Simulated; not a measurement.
# STM images of Ag(511)

Constant-current images of Ag(511), simulated with PBEsol, 22 × 8 k-points in the plane, at a sample bias of −0.4 V and +0.4 V. Heights count from the topmost atom.

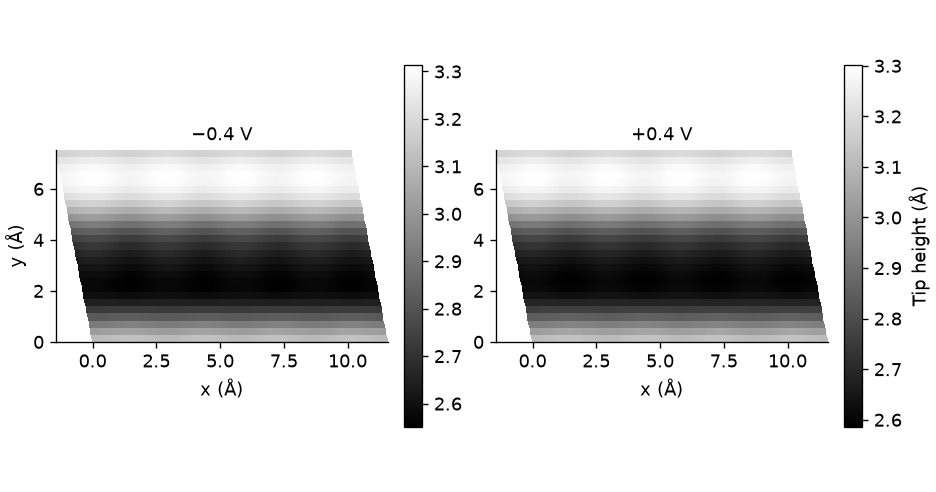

At −0.4 V, where electrons tunnel out of filled states of the sample, the tip stands highest along rows of Ag atoms, the edges of this face's steps, and its height varies by 0.76 Å. At +0.4 V, where electrons tunnel into empty states of the sample, the tip stands highest along rows of Ag atoms, the edges of this face's steps, and its height varies by 0.72 Å. Both polarities show the maximum at the same kind of site. The images rest on the density of states at the tip's centre (Tersoff–Hamann), without a real tip's shape or forces.

Measured cost: 2.5 min on 4 threads of Intel Xeon Platinum 8581C at 2.10GHz (Emerald Rapids), shared host (SCF and DOS, PBEsol, Ag, 11 atoms, k-mesh 22×8×1, cutoff 420 eV).
